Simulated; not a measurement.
**PbCl4: from a guess to a relaxed structure**

Aim: relax a trial structure of PbCl4 and see where it ends.

Computed with an electronic-structure code (DFT PBE, scalar-relativistic, plane waves, PAW, unless a step's input says otherwise).

**1. The structure to begin with**

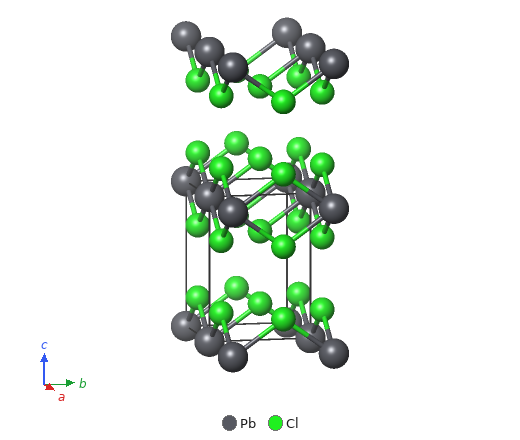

The starting structure, seen slightly off an axis (lead dark grey, chlorine green). 2×1×2 cells are drawn. Atoms on the faces are drawn again on the opposite ones.

As a file:

```cif
data_structure
_symmetry_space_group_name_H-M 'P4/mmm'
_symmetry_Int_Tables_number 123
_cell_length_a 4.0834
_cell_length_b 4.0834
_cell_length_c 5.7749
_cell_angle_alpha 90.000
_cell_angle_beta 90.000
_cell_angle_gamma 90.000
_cell_volume 96.29
loop_
_atom_site_label
_atom_site_type_symbol
_atom_site_symmetry_multiplicity
_atom_site_Wyckoff_symbol
_atom_site_fract_x
_atom_site_fract_y
_atom_site_fract_z
_atom_site_occupancy
Pb1 Pb 1 a 0.00000 0.00000 0.00000 1
Cl1 Cl 4 i 0.50000 0.00000 0.25000 1
```

The cell is invented: ordered vacancies on the cation sites of fluorite (P4/mmm, No. 123). Lengths come from tabulated atomic sizes and are only a guess.

**2. A first look at the guess**

File input.yaml:

```yaml
crystal:
  lattice:
    - [4.08343836, 0.0, 0.0]
    - [0.0, 4.08343836, 0.0]
    - [0.0, 0.0, 5.77485391]
  atoms:
    - { symbol: Pb, position: [0.0, 0.0, 0.0] }
    - { symbol: Cl, position: [0.5, 0.0, 0.25] }
    - { symbol: Cl, position: [0.0, 0.5, 0.75] }
    - { symbol: Cl, position: [0.5, 0.0, 0.75] }
    - { symbol: Cl, position: [0.0, 0.5, 0.25] }
basis:
  ecutwfc: 420
kpoints:
  mp_grid: { grid: [4, 4, 4] }
hamiltonian:
  xc: pbe
scf:
  occupations: { method: gaussian, width: 0.1 }
  lower_state_search: "off"
output:
  forces: true
  stress: true
  eigenvalues: true
```

Command:

```
> dft run input.yaml --threads 1 --pin off --max-ram 2048MiB --backend cpu --events-out ev --progress --plain --runs-dir out
```

The program printed, cut to the lines that bear on the results:

```text
[...]
SCF converged after 6 iterations
Free energy (F): -16222.527545 eV
[...]
E sigma→0 (E₀):  -16222.523431 eV
Entropy (-TS):   -0.008228 eV (-1.646 meV/atom)
Fermi energy:    7.903042 eV
[...]
--- Forces (eV/Å), atoms counted from 1 ---
  atom   1  Pb     0.00000000     0.00000000     0.00000000
  atom   2  Cl     0.00000000     0.00000000     1.92239524
  atom   3  Cl     0.00000000     0.00000000    -1.92239524
  atom   4  Cl     0.00000000     0.00000000    -1.92239524
  atom   5  Cl     0.00000000     0.00000000     1.92239524
[...]
--- Stress (GPa, compression-positive) ---
       33.506486       0.000000       0.000000
        0.000000      33.506486       0.000000
        0.000000       0.000000      37.297596
  P = ⅓ Tr σ = 34.7702 GPa (347.702 kbar)
--- Band table (eV; the first three rows and the last of 18) ---
  k-point 0: bands = ["-9.8784", "-9.5697", "-9.3354", "-9.3354", "-9.1614", "-9.0579", "-7.7949", "-5.7193", "-5.5597", "-0.3822", "1.8734", "1.8734", "4.1774", "4.1774", "4.2430", "6.3799", "6.3989", "6.5371", "6.5371", "7.5431", "7.5431", "7.8622", "11.3454", "12.4210", "12.4210", "13.9063"]
[...]
```

It took 4.3 s on 1 thread of Arm Neoverse V1, shared host; peak memory 0.34 GiB.

The probe gives pressure 34.8 GPa, largest force 1.92 eV/Å, gap on this mesh none (metal). A guess like this is first relaxed loosely on the coarse mesh.

**3. Coarse relaxation**

input.yaml: that of step 2 with these lines changed.

```diff
@@ -24 +24,6 @@
   eigenvalues: true
+relax:
+  adjacent_minimum: "off"
+  f_tol: 0.04
+  max_steps: 70
+  cell: { stress_tol: 0.4 }
```

Command:

```
> dft run input.yaml --threads 1 --pin off --max-ram 2048MiB --backend cpu --events-out ev --progress --plain --runs-dir out
```

The program printed:

```text
Warning: RAYON_NUM_THREADS=1 ignored (pool sized by the plan → 1); use --threads N
Engine: dft, aarch64-unknown-linux-gnu
Pseudopotentials: kind: paw
Pseudopotential: Pb, paw, valence charge 14, recommended cutoff 420 eV (normal), Pb.paw
Pseudopotential: Cl, paw, valence charge 7, recommended cutoff 420 eV (normal), Cl.paw
Functional definition: PBE
  parameter kappa = 0.804
  parameter beta = 0.06672455060314922
  exchange = pbe_x(kappa = kappa, mu = beta*pi^2/3)
  correlation = pbe_c(beta = beta)
Crystal: 5 atoms, lattice volume = 96.293 Å³
Basis set: ecut = 420 eV, 1891 PW (Γ), exchange–correlation on 60×60×80 points (8 copies of the dense FFT grid, shifted against one another)
Bands: 26, of which v1, the nominal top of the filled ones, is band 21 counted from 1 (20 counted from 0)
Symmetry: 16 space group operations
Space group: P4/mmm (ITA 123), of the structure as read, at distance tolerance 4.6e-5 Å
k-points: 18 of 64
Non-local potential: Pb, projectors of the file, l = 0: 2, l = 1: 2, l = 2: 2, l = 3: 2
Non-local potential: Cl, projectors of the file, l = 0: 2, l = 1: 2, l = 2: 2
PAW form: soft (Blöchl's): semilocal exchange-correlation on the pseudo side does not see the compensation charge
PAW one-centre angular grid: Pb, 590 points (default); XC on 64 Gauss nodes
PAW one-centre angular grid: Cl, 110 points (default); XC on 64 Gauss nodes
Initial density: superposition of atomic densities (neutral atoms: chi_scale 0, normalization atom), corrected by the library's trained network
Initial wavefunctions: pseudopotential atomic-orbital guess
Functional: x = pbe(κ = 0.804, μ = 0.2195149727645171), c = pbe(β = 0.06672455060314922)
SCF iter   1: F=—  HF=-16222.532611 eV  |F-HF|=—  |Δ(HF+E_count)|=         —  Δρ=4.93e-3  dr2=1.70e-2  ethr=1.77e-3  ⟨swp⟩=8.6  Hψ=2546  notcnv=0
preconditioner: auto → LDOS  [metal: Δε(μ)=0.075 eV  Ē_g=14.205 eV  σ=0.100 eV  W_gap=0.40  n_scr=20 (ndim 8)  ℏωp=24.5 eV  f_vac=0.049  D(μ)=1.44/eV (n_scr^D=6)  β→1.0]
SCF iter   2: F=—  HF=-16222.528615 eV  |F-HF|=—  |Δ(HF+E_count)|=   4.00e-3  Δρ=1.87e-3  dr2=3.13e-3  ethr=4.05e-5  ⟨swp⟩=2.0  Hψ=974  notcnv=0  defer=4
SCF iter   3: F=—  HF=-16222.527663 eV  |F-HF|=—  |Δ(HF+E_count)|=   9.52e-4  Δρ=2.96e-4  dr2=1.86e-4  ethr=7.45e-6  ⟨swp⟩=2.0  Hψ=743  notcnv=0  defer=4
SCF iter   4: F=—  HF=-16222.527644 eV  |F-HF|=—  |Δ(HF+E_count)|=   1.91e-5  Δρ=1.45e-4  dr2=3.64e-5  ethr=4.42e-7  ⟨swp⟩=2.0  Hψ=664  notcnv=0  defer=4
SCF iter   5: F=—  HF=-16222.527545 eV  |F-HF|=—  |Δ(HF+E_count)|=   9.92e-5  Δρ=3.62e-5  dr2=1.19e-6  ethr=8.66e-8  ⟨swp⟩=2.0  Hψ=662  notcnv=0  defer=4
SCF iter   6: F=-16222.527545 eV  HF=-16222.527545 eV  |F-HF|=1.92e-8  |Δ(HF+E_count)|=   9.94e-8  Δρ=7.69e-6  dr2=4.94e-8  ethr=2.38e-10  ⟨swp⟩=7.7  Hψ=2739  notcnv=0
SCF 1 converged in 6 iterations: F = -16222.527545 eV  dr2 = 4.94e-8
relax step   1: F+E_penalty+E_count = -16222.52754459 eV  Δ(F+E_penalty+E_count) = +0.000e0 eV  max|allowed force component| = 1.922e0 eV/Å  Δτ_max = 0.0000 Å  P = +34.770 GPa  Ω = 96.293 Å³  (6 SCF iters, dr2 threshold 1.00e-7 eV, accepted)
Crystal: 5 atoms, lattice volume = 109.891 Å³
Basis set: ecut = 420 eV, 2165 PW (Γ), exchange–correlation on 60×60×80 points (8 copies of the dense FFT grid, shifted against one another)
Initial density: handed on by an earlier stage of this run
Initial wavefunctions: those handed on with the density
iter 1 solved again at ethr=4.63e-4 eV; its pass at ethr=3.10e-3 eV (dr2=1.95e-1 eV) is discarded
SCF iter   1: F=—  HF=-16224.853706 eV  |F-HF|=—  |Δ(HF+E_count)|=         —  Δρ=1.31e-2  dr2=1.94e-1  ethr=4.63e-4  ⟨swp⟩=1.0  Hψ=2997  notcnv=0
preconditioner: auto → LDOS  [metal: Δε(μ)=0.076 eV  Ē_g=13.446 eV  σ=0.100 eV  W_gap=0.37  n_scr=20 (ndim 8)  ℏωp=23.0 eV  f_vac=0.077  D(μ)=4.20/eV (n_scr^D=36)  β→1.0]
SCF iter   2: F=—  HF=-16224.819969 eV  |F-HF|=—  |Δ(HF+E_count)|=   3.37e-2  Δρ=6.58e-3  dr2=9.20e-2  ethr=4.61e-4  ⟨swp⟩=2.7  Hψ=889  notcnv=0
SCF iter   3: F=—  HF=-16224.801663 eV  |F-HF|=—  |Δ(HF+E_count)|=   1.83e-2  Δρ=2.42e-3  dr2=9.02e-3  ethr=2.19e-4  ⟨swp⟩=2.1  Hψ=765  notcnv=0
SCF iter   4: F=—  HF=-16224.799257 eV  |F-HF|=—  |Δ(HF+E_count)|=   2.41e-3  Δρ=7.27e-4  dr2=3.30e-4  ethr=2.15e-5  ⟨swp⟩=2.0  Hψ=705  notcnv=0  defer=1
SCF iter   5: F=—  HF=-16224.799085 eV  |F-HF|=—  |Δ(HF+E_count)|=   1.72e-4  Δρ=1.28e-4  dr2=1.30e-5  ethr=7.85e-7  ⟨swp⟩=2.1  Hψ=706  notcnv=0  defer=1
SCF iter   6: F=-16224.799084 eV  HF=-16224.799084 eV  |F-HF|=3.16e-8  |Δ(HF+E_count)|=   1.31e-6  Δρ=2.19e-5  dr2=3.02e-7  ethr=1.19e-9  ⟨swp⟩=6.3  Hψ=2516  notcnv=0
SCF 2 converged in 6 iterations: F = -16224.799084 eV  dr2 = 3.02e-7
relax step   2: F+E_penalty+E_count = -16224.79908419 eV  Δ(F+E_penalty+E_count) = -2.272e0 eV  max|allowed force component| = 5.368e-1 eV/Å  Δτ_max = 0.0528 Å  P = +15.273 GPa  Ω = 109.891 Å³  energy of the carried Pulay correction = -1.050e-3 eV  (6 SCF iters, dr2 threshold 5.00e-7 eV, accepted)
Crystal: 5 atoms, lattice volume = 125.076 Å³
Basis set: ecut = 420 eV, 2477 PW (Γ), exchange–correlation on 60×60×80 points (8 copies of the dense FFT grid, shifted against one another)
iter 1 solved again at ethr=2.26e-4 eV; its pass at ethr=3.10e-3 eV (dr2=9.47e-2 eV) is discarded
SCF iter   1: F=—  HF=-16225.718915 eV  |F-HF|=—  |Δ(HF+E_count)|=         —  Δρ=5.81e-3  dr2=9.14e-2  ethr=2.26e-4  ⟨swp⟩=1.0  Hψ=2903  notcnv=0
preconditioner: auto → LDOS  [metal: Δε(μ)=0.037 eV  Ē_g=12.966 eV  σ=0.100 eV  W_gap=0.20  n_scr=28 (ndim 8)  ℏωp=21.5 eV  f_vac=0.108  D(μ)=5.18/eV (n_scr^D=36)  β→1.0]
SCF iter   2: F=—  HF=-16225.697961 eV  |F-HF|=—  |Δ(HF+E_count)|=   2.10e-2  Δρ=4.55e-3  dr2=3.48e-2  ethr=2.18e-4  ⟨swp⟩=2.1  Hψ=937  notcnv=0
SCF iter   3: F=—  HF=-16225.691599 eV  |F-HF|=—  |Δ(HF+E_count)|=   6.36e-3  Δρ=9.78e-4  dr2=2.14e-3  ethr=8.30e-5  ⟨swp⟩=2.0  Hψ=693  notcnv=0
SCF iter   4: F=—  HF=-16225.691314 eV  |F-HF|=—  |Δ(HF+E_count)|=   2.85e-4  Δρ=2.52e-4  dr2=9.96e-5  ethr=5.08e-6  ⟨swp⟩=2.0  Hψ=681  notcnv=0
SCF iter   5: F=—  HF=-16225.691248 eV  |F-HF|=—  |Δ(HF+E_count)|=   6.68e-5  Δρ=5.56e-5  dr2=2.14e-6  ethr=2.37e-7  ⟨swp⟩=2.0  Hψ=800  notcnv=0
SCF iter   6: F=-16225.691252 eV  HF=-16225.691252 eV  |F-HF|=8.78e-8  |Δ(HF+E_count)|=   4.03e-6  Δρ=8.54e-6  dr2=3.97e-8  ethr=1.19e-9  ⟨swp⟩=7.2  Hψ=2225  notcnv=0
SCF 3 converged in 6 iterations: F = -16225.691252 eV  dr2 = 3.97e-8
relax step   3: F+E_penalty+E_count = -16225.69125167 eV  Δ(F+E_penalty+E_count) = -8.922e-1 eV  max|allowed force component| = 3.681e-1 eV/Å  Δτ_max = 0.0358 Å  P = +6.116 GPa  Ω = 125.076 Å³  energy of the carried Pulay correction = -2.071e-3 eV  (6 SCF iters, dr2 threshold 5.00e-7 eV, accepted)
[... from here on, the SCF cycles and remarks between the steps are left out ...]
relax step   4: F+E_penalty+E_count = -16225.96751340 eV  Δ(F+E_penalty+E_count) = -2.763e-1 eV  max|allowed force component| = 1.126e-1 eV/Å  Δτ_max = 0.0035 Å  P = +1.942 GPa  Ω = 136.365 Å³  energy of the carried Pulay correction = -2.745e-3 eV  (7 SCF iters, dr2 threshold 5.00e-7 eV, accepted)
relax step   5: F+E_penalty+E_count = -16226.02406573 eV  Δ(F+E_penalty+E_count) = -5.655e-2 eV  max|allowed force component| = 4.210e-2 eV/Å  Δτ_max = 0.0029 Å  P = -0.228 GPa  Ω = 145.895 Å³  energy of the carried Pulay correction = -3.267e-3 eV  (7 SCF iters, dr2 threshold 5.00e-7 eV, accepted)
relax step   6: F+E_penalty+E_count = -16226.03835991 eV  Δ(F+E_penalty+E_count) = -1.429e-2 eV  max|allowed force component| = 2.411e-2 eV/Å  Δτ_max = 0.0175 Å  P = -0.048 GPa  Ω = 146.129 Å³  energy of the carried Pulay correction = -3.279e-3 eV  (7 SCF iters, dr2 threshold 5.00e-7 eV, accepted)
relax step   7: F+E_penalty+E_count = -16226.03810843 eV  Δ(F+E_penalty+E_count) = +2.515e-4 eV  max|allowed force component| = 1.611e-2 eV/Å  Δτ_max = 0.0224 Å  P = +0.133 GPa  Ω = 147.060 Å³  energy of the carried Pulay correction = -3.328e-3 eV  (8 SCF iters, accepted)
relax step   8: F+E_penalty+E_count = -16226.04058943 eV  Δ(F+E_penalty+E_count) = -2.481e-3 eV  max|allowed force component| = 4.553e-3 eV/Å  Δτ_max = 0.0097 Å  P = -0.008 GPa  Ω = 146.851 Å³  energy of the carried Pulay correction = -3.317e-3 eV  (8 SCF iters, accepted)
relax step   9: F+E_penalty+E_count = -16226.08305623 eV  Δ(F+E_penalty+E_count) = -4.247e-2 eV  max|allowed force component| = 3.789e-3 eV/Å  Δτ_max = 0.0000 Å  P = +0.474 GPa  Ω = 146.851 Å³  stress off target by 7.85e-1 GPa  SCF on the basis re-selected at this cell (its energy is not comparable with the rows above)  (8 SCF iters)
relax step  10: F+E_penalty+E_count = -16226.09930869 eV  Δ(F+E_penalty+E_count) = -1.625e-2 eV  max|allowed force component| = 5.782e-3 eV/Å  Δτ_max = 0.0260 Å  P = +0.177 GPa  Ω = 151.529 Å³  energy of the carried Pulay correction = -1.974e-4 eV  (7 SCF iters, dr2 threshold 5.00e-7 eV, accepted)
relax step  11: F+E_penalty+E_count = -16226.11380751 eV  Δ(F+E_penalty+E_count) = -1.450e-2 eV  max|allowed force component| = 1.498e-2 eV/Å  Δτ_max = 0.0142 Å  P = +0.063 GPa  Ω = 155.905 Å³  energy of the carried Pulay correction = -4.258e-4 eV  (6 SCF iters, dr2 threshold 5.00e-7 eV, accepted)
relax step  12: F+E_penalty+E_count = -16226.11329762 eV  Δ(F+E_penalty+E_count) = +5.099e-4 eV  max|allowed force component| = 8.221e-2 eV/Å  Δτ_max = 0.0087 Å  P = -0.233 GPa  Ω = 158.554 Å³  energy of the carried Pulay correction = -5.883e-4 eV  (8 SCF iters, rejected (line search))
relax step  13: F+E_penalty+E_count = -16226.11920685 eV  Δ(F+E_penalty+E_count) = -5.399e-3 eV  max|allowed force component| = 4.162e-3 eV/Å  Δτ_max = 0.0071 Å  P = +0.054 GPa  Ω = 157.397 Å³  energy of the carried Pulay correction = -5.148e-4 eV  (7 SCF iters, accepted)
Basis set: ecut = 420 eV, 3065 PW (Γ), exchange–correlation on 64×64×108 points (8 copies of the dense FFT grid, shifted against one another)
iter 1 solved again at ethr=1.64e-7 eV; its pass at ethr=3.10e-3 eV (dr2=6.90e-5 eV) is discarded
SCF iter   1: F=—  HF=-16226.119888 eV  |F-HF|=—  |Δ(HF+E_count)|=         —  Δρ=8.80e-5  dr2=1.47e-6  ethr=1.64e-7  ⟨swp⟩=3.2  Hψ=3753  notcnv=0
preconditioner: auto → LDOS  [metal: Δε(μ)=0.003 eV  Ē_g=12.194 eV  σ=0.100 eV  W_gap=0.01  n_scr=36 (ndim 8)  ℏωp=19.2 eV  f_vac=0.174  D(μ)=10.15/eV (n_scr^D=108)  β→1.0]
SCF iter   2: F=—  HF=-16226.119956 eV  |F-HF|=—  |Δ(HF+E_count)|=   6.74e-5  Δρ=1.28e-5  dr2=3.00e-7  ethr=3.50e-9  ⟨swp⟩=2.0  Hψ=847  notcnv=0
SCF iter   3: F=—  HF=-16226.119956 eV  |F-HF|=—  |Δ(HF+E_count)|=   1.38e-7  Δρ=5.18e-6  dr2=2.02e-8  ethr=7.15e-10  ⟨swp⟩=2.0  Hψ=752  notcnv=0
SCF iter   4: F=-16226.119956 eV  HF=-16226.119956 eV  |F-HF|=5.82e-11  |Δ(HF+E_count)|=   2.72e-8  Δρ=1.15e-6  dr2=1.57e-9  ethr=7.62e-12  ⟨swp⟩=6.4  Hψ=2059  notcnv=0
SCF 14 converged in 4 iterations: F = -16226.119956 eV  dr2 = 1.57e-9
relax step  14: F+E_penalty+E_count = -16226.11995555 eV  Δ(F+E_penalty+E_count) = -7.487e-4 eV  max|allowed force component| = 4.229e-3 eV/Å  Δτ_max = 0.0000 Å  P = +0.056 GPa  Ω = 157.397 Å³  stress off target by 2.17e-1 GPa  SCF on the basis re-selected at this cell (its energy is not comparable with the rows above)  (4 SCF iters)
basis re-selected at this cell: Δ(F+E_penalty+E_count) = -7.487e-4 eV, ΔP = +0.002 GPa vs the last step (what re-selecting the basis moved, of the pressure what is left beyond the Pulay correction that the steps carried, after the strain that the cell walked since its last selection, with what the two solves' SCF thresholds leave and, on support functions, any second-order correction that the steps lacked; it is no measure of the basis error at this ecutwfc). The dense FFT grid was sized anew with the basis: this SCF ran on 32×32×54 points, the steps before it on 32×32×48, so part of this shift can come from that change (see relax.cell in the input reference). This SCF's stress stands 2.17e-1 GPa from its target on what of the cell is left free (relax.cell.stress_tol is 4.00e-1 GPa) and its largest allowed force component is 4.23e-3 eV/Å (relax.f_tol is 4.00e-2 eV/Å): within both
SCF converged after 4 iterations
Free energy (F): -16226.119956 eV
Harris-Foulkes:  -16226.119956 eV  (|F-HF|=5.82e-11)
Internal energy: -16226.069205 eV  (E = F + TS)
E sigma→0 (E₀):  -16226.094580 eV
Entropy (-TS):   -0.050750 eV (-10.150 meV/atom)
Fermi energy:    1.291137 eV
--- Per-component energies (eV) ---
  E_band       = -252.777780
  E_kinetic    = 924.074268
  E_local      = -2916.815635  (includes V_loc(G=0)·N_el)
  E_nonlocal   = 465.123144
  E_hartree    = 1103.839155
  E_xc         = -644.567226
  E_vxc        = -613.990098  (∫ρ·V_xc dr)
  E_paw        = -13040.562978  (= ΣΔE_a)
  E_vpaw       = -318.847799  (= ΣTr[D̂ρ^β])
  E_aug_tail   = 0.000413  (compensation charges beyond the density's cutoff)
  E_ewald      = -2117.160346
  E_smearing   = -0.050750  (= −TS)
  E_closure    = -0.000000  (closes the sum)
  Σ components = -16226.119956   (vs F -16226.119956, Δ=0.00e0)
--- Forces (eV/Å), atoms counted from 1 ---
  atom   1  Pb     0.00000000    -0.00000000     0.00000000
  atom   2  Cl     0.00000000     0.00000000     0.00422946
  atom   3  Cl     0.00000000     0.00000000    -0.00422946
  atom   4  Cl     0.00000000     0.00000000    -0.00422946
  atom   5  Cl     0.00000000     0.00000000     0.00422946
  max |Σ_I F_I| component: 1.39e-17 eV/Å
--- Stress (GPa, compression-positive) ---
       -0.024724       0.000000       0.000000
        0.000000      -0.024724       0.000000
        0.000000       0.000000       0.217462
  P = ⅓ Tr σ = 0.0560 GPa (0.560 kbar)
--- Band table (eV; the first three rows and the last of 18) ---
  k-point 0: bands = ["-14.2773", "-14.1774", "-14.1774", "-14.1574", "-14.1563", "-12.8137", "-12.4678", "-11.4816", "-11.4732", "-5.0194", "-1.5920", "-1.5920", "-0.8819", "-0.8819", "-0.1755", "-0.0430", "0.4355", "0.8672", "1.0349", "1.0349", "1.2655", "1.2655", "5.4867", "6.2582", "6.2582", "8.0672"]
  k-point 1: bands = ["-14.2771", "-14.1774", "-14.1774", "-14.1574", "-14.1562", "-12.7982", "-12.4863", "-11.4952", "-11.4602", "-4.9871", "-1.5738", "-1.5738", "-0.9078", "-0.9078", "-0.4468", "0.0547", "0.6876", "0.7454", "1.0473", "1.0473", "1.2532", "1.2532", "5.3990", "6.3120", "6.3120", "8.3198"]
  k-point 2: bands = ["-14.2769", "-14.1774", "-14.1774", "-14.1574", "-14.1562", "-12.7808", "-12.5069", "-11.5023", "-11.4536", "-4.9539", "-1.5542", "-1.5542", "-0.9351", "-0.9351", "-0.6339", "0.2079", "0.5685", "0.8551", "1.0612", "1.0612", "1.2392", "1.2392", "5.3167", "6.3677", "6.3677", "8.7009"]
  k-point 17: bands = ["-14.2848", "-14.2848", "-14.1694", "-14.1633", "-14.1440", "-12.0907", "-12.0907", "-11.7990", "-11.7990", "-5.9096", "-2.5323", "-1.4337", "-1.3138", "-0.9299", "-0.9299", "0.1922", "0.1922", "0.5521", "1.2584", "1.2938", "1.6632", "1.7120", "6.7918", "6.7918", "7.4908", "8.8618"]
--- Relaxed structure (12 steps of the walk, 11 accepted, 2 SCFs on fresh bases) ---
  F+E_penalty+E_count = -16226.11995555 eV   max|allowed force component| = 4.229e-3 eV/Å   (the final SCF, on the basis selected at the relaxed cell)
  cell:  # Å, volume = 157.3974 Å³
    - [4.55505375001596, 3.3887218243643726e-33, 0.0]
    - [3.560302676230923e-33, 4.55505375001596, 0.0]
    - [0.0, 0.0, 7.585961111028644]
  atoms:
    - { symbol: Pb, position: [4.701702937695442e-35, -1.249120137836015e-35, 1.5019630825403923e-19] }
    - { symbol: Cl, position: [0.5, 1.5107352699492517e-36, 0.2396318204775166] }
    - { symbol: Cl, position: [-4.4364030854116827e-35, 0.5, 0.7603681795224829] }
    - { symbol: Cl, position: [0.5, -1.4370408665369179e-36, 0.7603681795224829] }
    - { symbol: Cl, position: [-8.194817659431553e-35, 0.5, 0.2396318204775166] }
```

It took 56 s on 1 thread of Arm Neoverse V1, shared host; peak memory 0.39 GiB.

Relaxation path:

```
step  energy from step 1 (eV/cell)  largest force component (eV/Å)  pressure (GPa)  volume (Å³)
   1                        0.0000                          1.9224           34.77        96.29
   2                       -2.2715                          0.5368           15.27       109.89
   3                       -3.1637                          0.3681            6.12       125.08
   4                       -3.4400                          0.1126            1.94       136.36
   5                       -3.4965                          0.0421           -0.23       145.89
   6                       -3.5108                          0.0241           -0.05       146.13
   7                       -3.5106                          0.0161            0.13       147.06
   8                       -3.5130                          0.0046           -0.01       146.85
   9                       -3.5555                          0.0038            0.47       146.85
  10                       -3.5718                          0.0058            0.18       151.53
  11                       -3.5863                          0.0150            0.06       155.91
  12                       -3.5858                          0.0822           -0.23       158.55
  13                       -3.5917                          0.0042            0.05       157.40
  14                       -3.5924                          0.0042            0.06       157.40
```

Step 1 is the start. Steps 9, 14 each repeat the geometry before them on a plane-wave basis chosen anew, so the energy can jump there without any move. Step 12 was tried and not accepted.

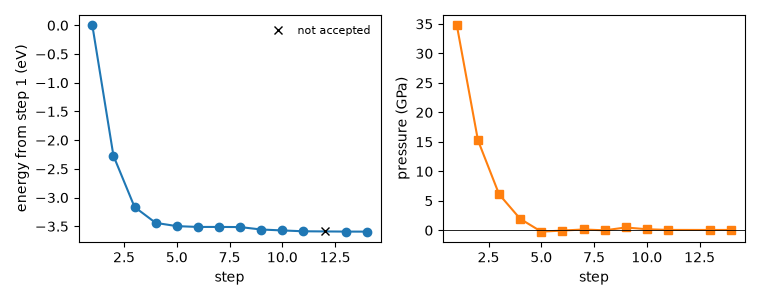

Energy and pressure along the relaxation.

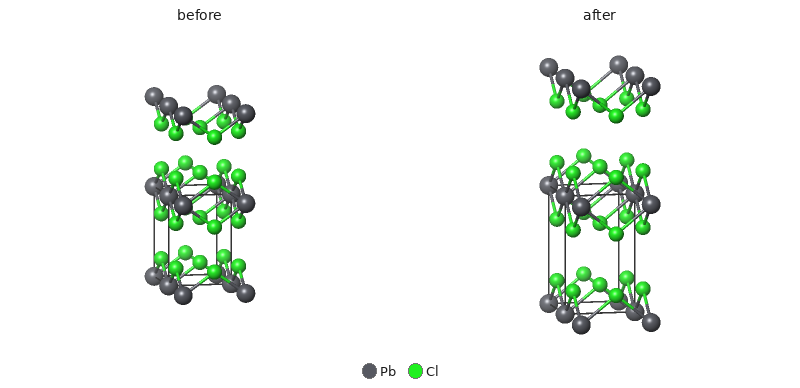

The structure before (left) and after (right) the relaxation, drawn at the same scale.

|  | before | after | change |
| --- | --- | --- | --- |
| a (Å) | 4.083 | 4.555 | +11.5 % |
| b (Å) | 4.083 | 4.555 | +11.5 % |
| c (Å) | 5.775 | 7.586 | +31.4 % |
| volume (Å³/atom) | 19.26 | 31.48 | +63.5 % |
| shortest distance (Å) | 2.501 | 2.914 | +16.5 % |
| space group (0.01 Å) | P4/mmm | P4/mmm | same |

The end holds layers, chains or molecules that no bond joins, and this functional has no dispersion term, so the space between them comes out too large.

The run keeps the 16 symmetry operations of the start, so it could not have lowered the symmetry.

(Part 1 of 2 ends here.)
